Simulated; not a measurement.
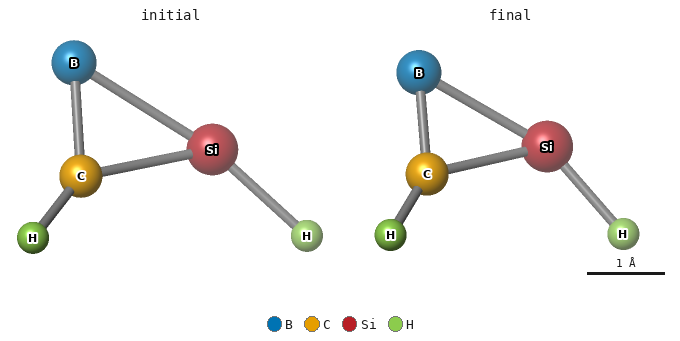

The structure of CH₂BSi (multiplicity 2) before (left) and after (right) a relaxation, at one scale.

Style: ball-and-stick. Shown from a free direction.

All numbers below come from an electronic-structure code, UKS PBE-D4/def2-SVP.

Input file:
```yaml
crystal:
  periodic: [false, false, false]
  atoms:
    - {symbol: B, position_ang: [-0.411579, -0.782826, 1.457542]}
    - {symbol: C, position_ang: [-0.616022, -0.606874, -0.143061]}
    - {symbol: Si, position_ang: [0.765836, 0.693112, 0.430241]}
    - {symbol: H, position_ang: [-1.243259, -1.030273, -1.088838]}
    - {symbol: H, position_ang: [1.505024, 1.726861, -0.655885]}
basis:
  gaussian: {orbitals: def2-SVP}
magnetization: {spin_polarized: true, initial_magnetization: 1}
hamiltonian: {xc: pbe, dispersion: d4}
relax: {f_tol: 0.03, max_steps: 250}
```

Launched with:
```bash
dft run in.yaml --threads 2 --pin off --events-out ev --progress --plain --max-ram 4352MiB
```

Summarise the run.

Answer. Over 7 accepted moves (8 points after the start) the energy falls by 103.0 kJ/mol. The largest force component goes from 4.1 to 0.027 eV/Å. The line search rejected the trial step at point 4 of the run, counted from 0. The largest move after the best rigid fit is that of H5, 0.33 Å. By element the largest moves are H 0.33 Å, B 0.15 Å, C 0.10 Å, Si 0.08 Å. Some distances before and after: B1–Si3 2.149 → 1.956 Å, B1–C2 1.623 → 1.448 Å, C2–Si3 1.982 → 1.824 Å, Si3–H5 1.672 → 1.518 Å. Among the angles between lasting bonds that change: B1–Si3–H5 167.8° → 157.5°, C2–Si3–H5 121.7° → 112.7°, B1–C2–H4 142.9° → 147.4°. The run took 5.5 s on 2 threads of Intel Xeon 6975P-C, with other jobs on the host.
